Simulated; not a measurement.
**Pulling apart: H, between Co atomic chains**

Aim: conductance and force as the electrodes are drawn apart.

Main program and level: unnamed code; DFT PBE, plane waves, PAW; relaxation of a junction, electrodes held but for their tips, in the first sound run; inputs show where later runs differ.

### 1. The structure

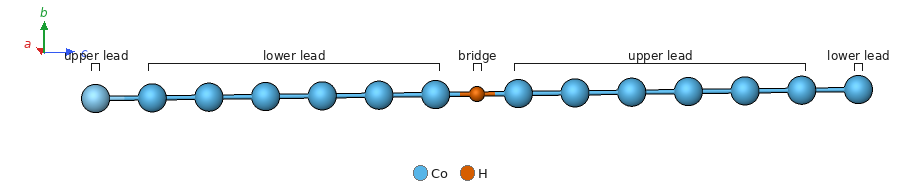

Start, viewed from the side, with the c axis across the page; cobalt blue, hydrogen orange. Some periodic images of atoms are drawn too.

The cell holds 13 atoms: 12 Co and 1 H. Its edges and angles: a = 7.000 Å, b = 7.000 Å, c = 26.790 Å, α = 90.0°, β = 90.0°, γ = 90.0°. Electrodes: Co atomic chain; the apex atoms were set 3.140 Å apart. Regions: lower lead, 6 atoms (6 Co); bridge, 1 atom (1 H); upper lead, 6 atoms (6 Co). Vacuum lies along a and b. The structure is stacked along c, and the current runs across the ab planes.

### 2. Relaxation of the scattering region, displacement 0 Å

The bridge and the electrodes' tips relax, while 8 atoms stay at the lead's spacing, so that the ends still repeat as a lead. The cutoff is set under the files' recommended one to save time.

Input file input.yaml:

```yaml
crystal:
  lattice:
    - [7.0, 0.0, 0.0]
    - [0.0, 7.0, 0.0]
    - [0.0, 0.0, 26.79]
  atoms:
    - { symbol: Co, position: [0.5, 0.5, 0.0], spin: 2.0 }
    - { symbol: Co, position: [0.5, 0.5, 0.080253826], spin: 2.0 }
    - { symbol: Co, position: [0.5, 0.5, 0.160507652], spin: 2.0 }
    - { symbol: Co, position: [0.5, 0.5, 0.240761478], spin: 2.0 }
    - { symbol: Co, position: [0.5, 0.5, 0.321015304], spin: 2.0 }
    - { symbol: Co, position: [0.5, 0.5, 0.40126913], spin: 2.0 }
    - { symbol: H, position: [0.5, 0.5, 0.459873087], spin: 0.4 }
    - { symbol: Co, position: [0.5, 0.5, 0.518477044], spin: 2.0 }
    - { symbol: Co, position: [0.5, 0.5, 0.59873087], spin: 2.0 }
    - { symbol: Co, position: [0.5, 0.5, 0.678984696], spin: 2.0 }
    - { symbol: Co, position: [0.5, 0.5, 0.759238522], spin: 2.0 }
    - { symbol: Co, position: [0.5, 0.5, 0.839492348], spin: 2.0 }
    - { symbol: Co, position: [0.5, 0.5, 0.919746174], spin: 2.0 }
magnetization:
  spin_polarized: true
kpoints:
  mp_grid: { grid: [1, 1, 1] }
scf:
  occupations: { method: fermi_dirac, width: 0.1 }
hamiltonian:
  xc: pbe
relax:
  constraints: [{ sites: [0, 1, 2, 3, 9, 10, 11, 12] }]
  f_tol: 0.07
  max_steps: 30
basis:
  ecutwfc: "340 eV"
```

Run with:

```
$ dft run input.yaml --threads 8 --pin off --max-ram 16384MiB --backend cpu --events-out ev --progress --plain --runs-dir out
```

Numbers of over 12 decimals in the logs are rounded to 6 here.

Log:

```text
Warning: basis.ecutwfc = 340 eV is below the records' recommended 420 eV, and the density's cutoff is lower with it unless basis.ecutrho_ratio is high enough to keep the records' density cutoff: compare with a run at a higher cutoff
Engine: dft, aarch64-unknown-linux-gnu
Pseudopotentials: kind: paw
Pseudopotential: Co, paw, valence charge 17, recommended cutoff 420 eV (normal), Co.paw
Pseudopotential: H, paw, valence charge 1, recommended cutoff 420 eV (normal), H.paw
Functional definition: PBE
  parameter kappa = 0.804
  parameter beta = 0.066725
  exchange = pbe_x(kappa = kappa, mu = beta*pi^2/3)
  correlation = pbe_c(beta = beta)
Crystal: 13 atoms, lattice volume = 1312.710 Å³
Basis set: ecut = 340 eV, 18725 PW (Γ), exchange–correlation on 90×90×324 points (8 copies of the dense FFT grid, shifted against one another)
Bands: 138, of which v1, the nominal top of the filled ones, is band 103 counted from 1 (102 counted from 0)
Symmetry: 16 space group operations
Space group: P4/mmm (ITA 123), of the structure as read, at distance tolerance 1.1e-4 Å
Magnetic group: BNS 123.339 (UNI 999), of the structure as read, at distance tolerance 1.1e-4 Å
k-points: 1
Non-local potential: Co, projectors of the file, l = 0: 3, l = 1: 2, l = 2: 3, l = 3: 1
Non-local potential: H, projectors of the file, l = 0: 2, l = 1: 1
PAW form: soft (Blöchl's): semilocal exchange-correlation on the pseudo side does not see the compensation charge
PAW one-centre angular grid: Co, 590 points (default); XC on 64 Gauss nodes
PAW one-centre angular grid: H, 110 points (default); XC on 64 Gauss nodes
Initial density: superposition of atomic densities (neutral atoms: chi_scale 0, normalization atom)
Starting moments: Σ|m| = 24.4 μB on 13 of 13 sites
Initial wavefunctions: pseudopotential atomic-orbital guess
Functional: x = pbe(κ = 0.804, μ = 0.219515), c = pbe(β = 0.066725)
SCF iter   1: F=—  HF=-61478.057209 eV  |F-HF|=—  |Δ(HF+E_count)|=         —  Δρ=3.54e-2 (↑3.54e-2 ↓1.29e-2)  dr2=1.94e1  dr2_m=4.58e0  M=27.807 μB ∫|m|=27.961 μB  β_m=0.30  ethr=3.10e-3  ⟨swp⟩=7.0  Hψ=1118  notcnv=0  defer=1
Mixer restart at iter 1: flushing history
preconditioner: auto → LDOS  [metal: Δε(μ)=0.028 eV  Ē_g=4.069 eV  σ=0.100 eV  W_gap=0.07  n_scr=156 (ndim 8)  ℏωp=10.7 eV  f_vac=0.667  D(μ)=42.23/eV (n_scr^D=304)]
spin=Collinear: LDOS preconditioning applied to the charge; magnetization (m = ρ↑ − ρ↓) channel mixes plain (no charge-response kernel on spin).
SCF iter   2: F=—  HF=-61483.385268 eV  |F-HF|=—  |Δ(HF+E_count)|=    5.33e0  Δρ=2.09e-2 (↑2.09e-2 ↓1.09e-2)  dr2=6.67e0  dr2_m=2.38e0  M=27.963 μB ∫|m|=28.138 μB  β_m=0.55  ethr=3.10e-3  ⟨swp⟩=3.0  Hψ=506  notcnv=0  defer=16
SCF iter   3: F=—  HF=-61490.092564 eV  |F-HF|=—  |Δ(HF+E_count)|=    6.71e0  Δρ=3.91e-3 (↑3.91e-3 ↓3.84e-3)  dr2=5.41e-1  dr2_m=2.08e-2  M=26.959 μB ∫|m|=27.332 μB  β_m=0.54  ethr=3.10e-3  ⟨swp⟩=3.0  Hψ=470  notcnv=0  defer=16
SCF iter   4: F=—  HF=-61490.782346 eV  |F-HF|=—  |Δ(HF+E_count)|=   6.90e-1  Δρ=1.92e-3 (↑1.92e-3 ↓1.85e-3)  dr2=2.79e-2  dr2_m=2.91e-2  M=26.752 μB ∫|m|=27.209 μB  β_m=0.77  ethr=2.64e-4  ⟨swp⟩=2.5  Hψ=497  notcnv=0  defer=16
SCF iter   5: F=—  HF=-61493.739110 eV  |F-HF|=—  |Δ(HF+E_count)|=         —  Δρ=1.93e-2 (↑8.07e-4 ↓1.93e-2)  dr2=7.04e-1  dr2_m=1.12e0  M=26.559 μB ∫|m|=27.136 μB  β_m=1.00  ethr=1.36e-5  ⟨swp⟩=2.0  Hψ=440  notcnv=0  defer=16  κ⁻¹=1.8e-3(r=3)
SCF iter   6: F=—  HF=-61491.929992 eV  |F-HF|=—  |Δ(HF+E_count)|=    1.81e0  Δρ=1.59e-3 (↑1.05e-3 ↓1.59e-3)  dr2=1.49e-2  dr2_m=1.65e-2  M=26.405 μB ∫|m|=26.986 μB  β_m=0.77  ethr=2.44e-5  ⟨swp⟩=2.5  Hψ=537  notcnv=0  defer=16
SCF iter   7: F=—  HF=-61491.942810 eV  |F-HF|=—  |Δ(HF+E_count)|=   1.28e-2  Δρ=1.04e-3 (↑5.17e-4 ↓1.04e-3)  dr2=1.23e-2  dr2_m=3.55e-3  M=26.368 μB ∫|m|=26.949 μB  β_m=0.85  ethr=7.28e-6  ⟨swp⟩=2.0  Hψ=578  notcnv=0  defer=16
SCF iter   8: F=—  HF=-61491.947634 eV  |F-HF|=—  |Δ(HF+E_count)|=   4.82e-3  Δρ=7.40e-4 (↑3.81e-4 ↓7.40e-4)  dr2=8.89e-3  dr2_m=7.33e-4  M=26.353 μB ∫|m|=26.938 μB  β_m=0.77  ethr=5.99e-6  ⟨swp⟩=2.0  Hψ=522  notcnv=0  defer=16
SCF iter   9: F=—  HF=-61491.946865 eV  |F-HF|=—  |Δ(HF+E_count)|=   7.68e-4  Δρ=1.91e-4 (↑1.23e-4 ↓1.91e-4)  dr2=6.76e-4  dr2_m=4.24e-5  M=26.336 μB ∫|m|=26.925 μB  β_m=0.68  ethr=4.34e-6  ⟨swp⟩=2.0  Hψ=426  notcnv=0  defer=16
SCF iter  10: F=—  HF=-61494.340087 eV  |F-HF|=—  |Δ(HF+E_count)|=         —  Δρ=2.37e-2 (↑2.19e-4 ↓2.37e-2)  dr2=1.06e0  dr2_m=1.70e0  M=26.151 μB ∫|m|=26.750 μB  β_m=1.00  ethr=3.30e-7  ⟨swp⟩=2.0  Hψ=442  notcnv=0  defer=16  κ⁻¹=8.1e-5(r=6)
SCF iter  11: F=—  HF=-61491.938982 eV  |F-HF|=—  |Δ(HF+E_count)|=    2.40e0  Δρ=1.43e-2 (↑1.43e-2 ↓9.79e-3)  dr2=5.86e0  dr2_m=1.85e-1  M=26.704 μB ∫|m|=27.368 μB  β_m=0.68  ethr=2.44e-5  ⟨swp⟩=4.0  Hψ=844  notcnv=0  defer=16
SCF iter  12: F=—  HF=-61491.351637 eV  |F-HF|=—  |Δ(HF+E_count)|=   5.87e-1  Δρ=6.54e-3 (↑3.83e-3 ↓6.54e-3)  dr2=3.21e-1  dr2_m=1.72e-1  M=26.921 μB ∫|m|=27.400 μB  β_m=0.84  ethr=2.44e-5  ⟨swp⟩=4.0  Hψ=816  notcnv=0  defer=13
SCF iter  13: F=—  HF=-61491.837288 eV  |F-HF|=—  |Δ(HF+E_count)|=   4.86e-1  Δρ=4.13e-3 (↑2.33e-3 ↓4.13e-3)  dr2=1.36e-1  dr2_m=6.86e-2  M=26.592 μB ∫|m|=27.111 μB  β_m=0.92  ethr=2.44e-5  ⟨swp⟩=2.5  Hψ=540  notcnv=0  defer=13
SCF iter  14: F=—  HF=-61491.993175 eV  |F-HF|=—  |Δ(HF+E_count)|=   1.56e-1  Δρ=3.20e-3 (↑1.86e-3 ↓3.20e-3)  dr2=2.27e-1  dr2_m=9.10e-3  M=26.257 μB ∫|m|=26.851 μB  β_m=0.78  ethr=2.44e-5  ⟨swp⟩=2.0  Hψ=575  notcnv=0  defer=19
SCF iter  15: F=—  HF=-61491.940210 eV  |F-HF|=—  |Δ(HF+E_count)|=   5.30e-2  Δρ=9.84e-4 (↑4.45e-4 ↓9.84e-4)  dr2=1.37e-2  dr2_m=1.93e-3  M=26.305 μB ∫|m|=26.900 μB  β_m=0.73  ethr=2.44e-5  ⟨swp⟩=2.0  Hψ=526  notcnv=0  defer=19
SCF iter  16: F=—  HF=-61491.944586 eV  |F-HF|=—  |Δ(HF+E_count)|=   4.38e-3  Δρ=2.79e-4 (↑1.46e-4 ↓2.79e-4)  dr2=7.64e-4  dr2_m=2.48e-4  M=26.323 μB ∫|m|=26.912 μB  β_m=0.80  ethr=6.68e-6  ⟨swp⟩=2.0  Hψ=385  notcnv=0  defer=19
SCF iter  17: F=—  HF=-61491.945234 eV  |F-HF|=—  |Δ(HF+E_count)|=         —  Δρ=1.53e-4 (↑7.93e-5 ↓1.53e-4)  dr2=2.98e-4  dr2_m=5.36e-5  M=26.337 μB ∫|m|=26.924 μB  ethr=3.73e-7  ⟨swp⟩=2.0  Hψ=482  notcnv=0  defer=19
Mixer restart at iter 17: flushing history
SCF iter  18: F=—  HF=-61491.946821 eV  |F-HF|=—  |Δ(HF+E_count)|=         —  Δρ=5.34e-5 (↑2.78e-5 ↓5.34e-5)  dr2=3.80e-5  dr2_m=9.65e-6  M=26.339 μB ∫|m|=26.928 μB  β_m=0.80  ethr=3.30e-7  ⟨swp⟩=3.5  Hψ=428  notcnv=0  defer=16
[...]
preconditioner: auto → LDOS  [metal: Δε(μ)=0.200 eV  Ē_g=4.264 eV  σ=0.100 eV  W_gap=0.41  n_scr=58 (ndim 8)  ℏωp=10.7 eV  f_vac=0.696  D(μ)=15.68/eV (n_scr^D=76)]
spin=Collinear: LDOS preconditioning applied to the charge; magnetization (m = ρ↑ − ρ↓) channel mixes plain (no charge-response kernel on spin).
SCF iter   2: F=—  HF=-61491.982274 eV  |F-HF|=—  |Δ(HF+E_count)|=   5.75e-3  Δρ=7.11e-4 (↑7.11e-4 ↓7.00e-4)  dr2=1.47e-2  dr2_m=3.62e-3  M=26.385 μB ∫|m|=26.969 μB  β_m=0.46  ethr=1.80e-5  ⟨swp⟩=2.0  Hψ=515  notcnv=0  defer=19
SCF iter   3: F=—  HF=-61491.981143 eV  |F-HF|=—  |Δ(HF+E_count)|=   1.13e-3  Δρ=4.57e-4 (↑3.43e-4 ↓4.57e-4)  dr2=1.07e-3  dr2_m=1.59e-3  M=26.393 μB ∫|m|=26.978 μB  β_m=0.54  ethr=7.18e-6  ⟨swp⟩=2.0  Hψ=387  notcnv=0  defer=19
SCF iter   4: F=—  HF=-61491.981386 eV  |F-HF|=—  |Δ(HF+E_count)|=   2.42e-4  Δρ=1.65e-4 (↑1.36e-4 ↓1.65e-4)  dr2=2.33e-4  dr2_m=2.02e-4  M=26.385 μB ∫|m|=26.972 μB  β_m=0.59  ethr=5.21e-7  ⟨swp⟩=2.0  Hψ=454  notcnv=0  defer=19
SCF iter   5: F=—  HF=-61491.981617 eV  |F-HF|=—  |Δ(HF+E_count)|=   2.31e-4  Δρ=5.50e-5 (↑5.30e-5 ↓5.50e-5)  dr2=3.09e-5  dr2_m=2.40e-5  M=26.381 μB ∫|m|=26.969 μB  β_m=0.77  ethr=1.14e-7  ⟨swp⟩=2.5  Hψ=418  notcnv=0  defer=19
SCF iter   6: F=—  HF=-61491.981678 eV  |F-HF|=—  |Δ(HF+E_count)|=   6.08e-5  Δρ=3.00e-5 (↑2.32e-5 ↓3.00e-5)  dr2=2.02e-5  dr2_m=2.55e-6  M=26.376 μB ∫|m|=26.965 μB  β_m=0.71  ethr=1.51e-8  ⟨swp⟩=2.5  Hψ=483  notcnv=0  defer=19
SCF iter   7: F=—  HF=-61491.981680 eV  |F-HF|=—  |Δ(HF+E_count)|=   2.48e-6  Δρ=1.04e-5 (↑1.04e-5 ↓9.15e-6)  dr2=2.04e-6  dr2_m=6.66e-7  M=26.374 μB ∫|m|=26.964 μB  β_m=0.78  ethr=9.84e-9  ⟨swp⟩=2.0  Hψ=483  notcnv=0  defer=19
SCF iter   8: F=-61491.981676 eV  HF=-61491.981681 eV  |F-HF|=5.65e-6  |Δ(HF+E_count)|=   1.42e-6  Δρ=2.33e-5 (↑3.74e-6 ↓2.33e-5)  dr2=6.85e-6  dr2_m=1.74e-6  M=26.373 μB ∫|m|=26.963 μB  ethr=9.97e-10  ⟨swp⟩=2.0  Hψ=794  notcnv=0
SCF 3 converged in 8 iterations: F = -61491.981676 eV  dr2 = 6.85e-6
relax step   3: F+E_penalty+E_count = -61491.98167579 eV  Δ(F+E_penalty+E_count) = -1.619e-2 eV  max|allowed force component| = 7.276e-2 eV/Å  Δτ_max = 0.0301 Å  (8 SCF iters, dr2 threshold 9.38e-6 eV, accepted)
SCF iter   1: F=—  HF=-61491.981524 eV  |F-HF|=—  |Δ(HF+E_count)|=         —  Δρ=2.66e-4 (↑2.26e-4 ↓2.66e-4)  dr2=7.81e-4  dr2_m=5.75e-4  M=26.362 μB ∫|m|=26.954 μB  β_m=0.65  ethr=3.99e-6  ⟨swp⟩=2.0  Hψ=491  notcnv=0  defer=19
preconditioner: auto → LDOS  [metal: Δε(μ)=0.193 eV  Ē_g=4.264 eV  σ=0.100 eV  W_gap=0.40  n_scr=58 (ndim 8)  ℏωp=10.7 eV  f_vac=0.696  D(μ)=16.01/eV (n_scr^D=84)]
spin=Collinear: LDOS preconditioning applied to the charge; magnetization (m = ρ↑ − ρ↓) channel mixes plain (no charge-response kernel on spin).
SCF iter   2: F=—  HF=-61491.982101 eV  |F-HF|=—  |Δ(HF+E_count)|=   5.77e-4  Δρ=1.03e-4 (↑1.01e-4 ↓1.03e-4)  dr2=3.16e-4  dr2_m=7.70e-5  M=26.367 μB ∫|m|=26.958 μB  β_m=0.46  ethr=3.81e-7  ⟨swp⟩=2.0  Hψ=465  notcnv=0  defer=19
SCF iter   3: F=—  HF=-61491.982074 eV  |F-HF|=—  |Δ(HF+E_count)|=   2.65e-5  Δρ=6.49e-5 (↑5.30e-5 ↓6.49e-5)  dr2=2.79e-5  dr2_m=3.44e-5  M=26.365 μB ∫|m|=26.957 μB  β_m=0.53  ethr=1.54e-7  ⟨swp⟩=2.0  Hψ=387  notcnv=0  defer=19
SCF iter   4: F=—  HF=-61491.982129 eV  |F-HF|=—  |Δ(HF+E_count)|=   5.54e-5  Δρ=2.40e-5 (↑2.03e-5 ↓2.40e-5)  dr2=4.28e-6  dr2_m=4.71e-6  M=26.366 μB ∫|m|=26.957 μB  β_m=0.58  ethr=1.36e-8  ⟨swp⟩=2.0  Hψ=405  notcnv=0  defer=19
SCF iter   5: F=—  HF=-61491.982137 eV  |F-HF|=—  |Δ(HF+E_count)|=   7.51e-6  Δρ=7.99e-6 (↑7.88e-6 ↓7.99e-6)  dr2=3.40e-7  dr2_m=5.99e-7  M=26.366 μB ∫|m|=26.957 μB  β_m=0.77  ethr=2.09e-9  ⟨swp⟩=2.0  Hψ=438  notcnv=0  defer=19
SCF iter   6: F=—  HF=-61491.982139 eV  |F-HF|=—  |Δ(HF+E_count)|=   1.99e-6  Δρ=4.94e-6 (↑4.94e-6 ↓3.63e-6)  dr2=7.16e-7  dr2_m=6.32e-8  M=26.367 μB ∫|m|=26.958 μB  β_m=0.66  ethr=1.66e-10  ⟨swp⟩=2.5  Hψ=574  notcnv=0  defer=19
SCF iter   7: F=—  HF=-61491.982139 eV  |F-HF|=—  |Δ(HF+E_count)|=   8.22e-8  Δρ=1.67e-6 (↑1.67e-6 ↓1.36e-6)  dr2=5.71e-8  dr2_m=1.56e-8  M=26.367 μB ∫|m|=26.958 μB  β_m=0.80  ethr=1.66e-10  ⟨swp⟩=2.0  Hψ=489  notcnv=0  defer=19
SCF iter   8: F=—  HF=-61491.982139 eV  |F-HF|=—  |Δ(HF+E_count)|=   2.76e-8  Δρ=6.99e-7 (↑5.44e-7 ↓6.99e-7)  dr2=7.40e-9  dr2_m=2.10e-9  M=26.367 μB ∫|m|=26.958 μB  β_m=0.81  ethr=2.79e-11  ⟨swp⟩=2.0  Hψ=404  notcnv=0  defer=19
SCF iter   9: F=-61491.982139 eV  HF=-61491.982139 eV  |F-HF|=6.85e-9  |Δ(HF+E_count)|=   8.02e-9  Δρ=5.75e-7 (↑5.75e-7 ↓4.40e-7)  dr2=7.93e-9  dr2_m=1.22e-9  M=26.367 μB ∫|m|=26.958 μB  ethr=3.61e-12  ⟨swp⟩=1.0  Hψ=789  notcnv=0
SCF 4 converged in 9 iterations: F = -61491.982139 eV  dr2 = 7.93e-9
relax step   4: F+E_penalty+E_count = -61491.98213893 eV  Δ(F+E_penalty+E_count) = -4.631e-4 eV  max|allowed force component| = 8.388e-4 eV/Å  Δτ_max = 0.0050 Å  (9 SCF iters, accepted)
SCF converged after 9 iterations
Magnetization: 26.3672 μB (115.6836 up, 89.3164 down)
Absolute magnetization: 26.9581 μB (∫|ρ↑−ρ↓|, with the PAW one-centre terms)
Spin contamination: 0.2053 ħ² per cell (⟨S²⟩ above its minimum at these occupations)
Per-site moments (μB) at R_I (Å): [(2.007067, 0.886875), (2.028638, 0.886875), (2.017164, 0.886875), (1.990113, 0.886875), (2.057113, 0.861597), (1.690831, 0.659473), (0.000256038, 0.659473), (1.690831, 0.659473), (2.057113, 0.861597), (1.990113, 0.886875), (2.017164, 0.886875), (2.028638, 0.886875), (2.007067, 0.886875)]
Free energy (F): -61491.982139 eV
Harris-Foulkes:  -61491.982139 eV  (|F-HF|=6.85e-9)
Internal energy: -61491.445490 eV  (E = F + TS)
E sigma→0 (E₀):  -61491.713814 eV
Entropy (-TS):   -0.536649 eV (-41.281 meV/atom)
Fermi energy:    -2.045944 eV
--- Per-component energies (eV) ---
  E_band       = -7090.683393
  E_kinetic    = 5426.903946
  E_local      = -83572.890255  (includes V_loc(G=0)·N_el)
  E_nonlocal   = 5641.802068
  E_hartree    = 36976.530159
  E_xc         = -1861.463478
  E_vxc        = -2396.441562  (∫ρ·V_xc dr)
  E_paw        = -18332.688016  (= ΣΔE_a)
  E_vpaw       = -6143.127121  (= ΣTr[D̂ρ^β])
  E_aug_tail   = 0.004485  (compensation charges beyond the density's cutoff)
  E_ewald      = -5769.644400
  E_smearing   = -0.536649  (= −TS)
  E_closure    = -0.000000  (closes the sum)
  Σ components = -61491.982139   (vs F -61491.982139, Δ=0.00e0)
--- Forces (eV/Å), atoms counted from 1 ---
  atom   1  Co     0.00000000     0.00000000     0.38897288
  atom   2  Co     0.00000000     0.00000000    -0.02067399
  atom   3  Co    -0.00000000     0.00000000    -0.07659183
  atom   4  Co     0.00000000     0.00000000     0.12557484
  atom   5  Co     0.00000000     0.00000000     0.00080254
  atom   6  Co     0.00000000     0.00000000     0.00083877
  atom   7  H      0.00000000     0.00000000     0.00000000
  atom   8  Co     0.00000000     0.00000000    -0.00083877
  atom   9  Co     0.00000000     0.00000000    -0.00080254
  atom  10  Co     0.00000000     0.00000000    -0.12557484
  atom  11  Co    -0.00000000     0.00000000     0.07659183
  atom  12  Co     0.00000000     0.00000000     0.02067399
  atom  13  Co     0.00000000     0.00000000    -0.38897288
  max |Σ_I F_I| component: 5.55e-17 eV/Å
--- Relaxed structure (4 steps of the walk, 4 accepted, 0 SCFs on fresh bases) ---
  F+E_penalty+E_count = -61491.98213893 eV   max|allowed force component| = 8.388e-4 eV/Å
  atoms:
    - { symbol: Co, position: [0.5, 0.5, 0.0] }
    - { symbol: Co, position: [0.5, 0.5, 0.080254] }
    - { symbol: Co, position: [0.5, 0.5, 0.160508] }
    - { symbol: Co, position: [0.5, 0.5, 0.240761] }
    - { symbol: Co, position: [0.5, 0.5, 0.322231] }
    - { symbol: Co, position: [0.5, 0.5, 0.400197] }
    - { symbol: H, position: [0.5, 0.5, 0.459873] }
    - { symbol: Co, position: [0.5, 0.5, 0.519549] }
    - { symbol: Co, position: [0.5, 0.5, 0.597516] }
    - { symbol: Co, position: [0.5, 0.5, 0.678985] }
    - { symbol: Co, position: [0.5, 0.5, 0.759239] }
    - { symbol: Co, position: [0.5, 0.5, 0.839492348] }
    - { symbol: Co, position: [0.5, 0.5, 0.919746] }
```

It took 14 s on 8 threads of Arm Neoverse V2, shared host; peak memory 1.2 GiB; 95 s of CPU time.

Step by step:

| step | energy less that of the first step (eV) | largest force component (eV/Å) |
| --- | --- | --- |
| 1 | 0.0000 | 0.5871 |
| 2 | -0.0186 | 0.3875 |
| 3 | -0.0348 | 0.0728 |
| 4 | -0.0353 | 0.0008 |

The run keeps the 16 symmetry operations that it works with, so distortions that break them were not tested.

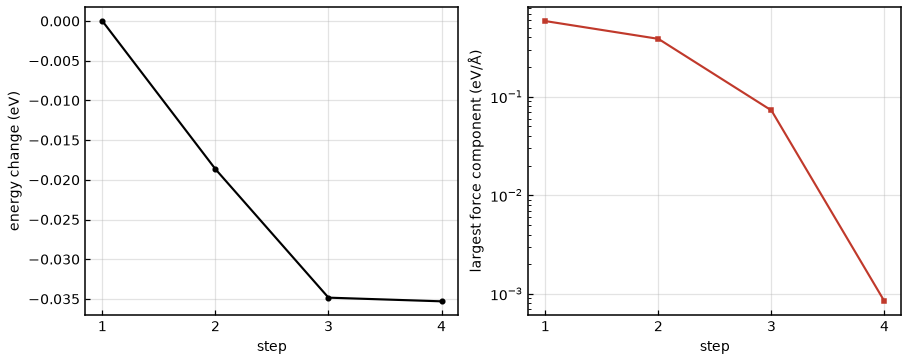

Energy and largest force along the relaxation.

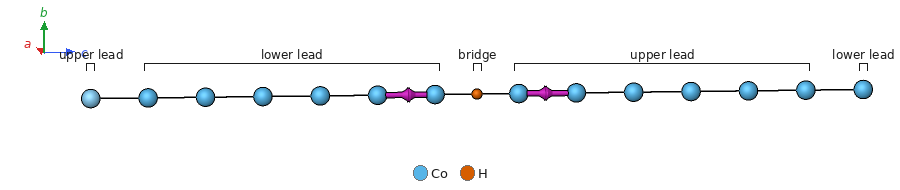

Displacements in the relaxation, exaggerated; the longest in the cell stands for 0.03 Å. Some periodic images of atoms are drawn too.

The atoms that moved most (Å):

| atom | dx | dy | dz | length |
| --- | --- | --- | --- | --- |
| Co9 | 0.000 | 0.000 | -0.033 | 0.033 |
| Co5 | 0.000 | 0.000 | 0.033 | 0.033 |
| Co6 | 0.000 | 0.000 | -0.029 | 0.029 |
| Co8 | 0.000 | 0.000 | 0.029 | 0.029 |

Numbers from this step:

- energy at zero smearing: -61491.7138 eV
- total moment: 26.37 μB
- absolute moment: 26.96 μB

Site moment by atom:

| atom | site moment (μB) |
| --- | --- |
| Co1 | 2.01 |
| Co2 | 2.03 |
| Co3 | 2.02 |
| Co4 | 1.99 |
| Co5 | 2.06 |
| Co6 | 1.69 |
| H7 | 0.00 |
| Co8 | 1.69 |
| Co9 | 2.06 |
| Co10 | 1.99 |
| Co11 | 2.02 |
| Co12 | 2.03 |
| Co13 | 2.01 |

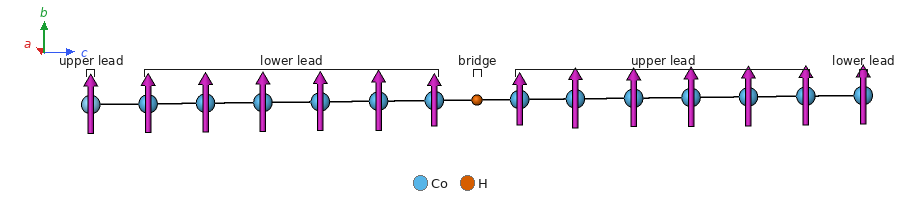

Site moment as arrows, the longest 2.06 μB. Up and down stand for the sign. Arrows give size and sign along the axis of quantisation, drawn up and down the page. Some periodic images of atoms are drawn too.

The largest force component on a free atom ends at 0.001 eV/Å, under the limit of 0.07. The apex atoms end 3.20 Å apart, and their nearest bridge atoms lie at 1.60 Å (Co–H) and 1.60 Å (Co–H).

[end of part 1 of 5]

[Logs are printed without paths, hosts, clocks, repeated set-up lines and the standing remarks that a program may print on its own settings, such as how far it seeks lower states.]

[Hosts, paths, dates, database ids (printed as entryN), source tags and the programs' standing remarks are cut or masked in the printed files.]
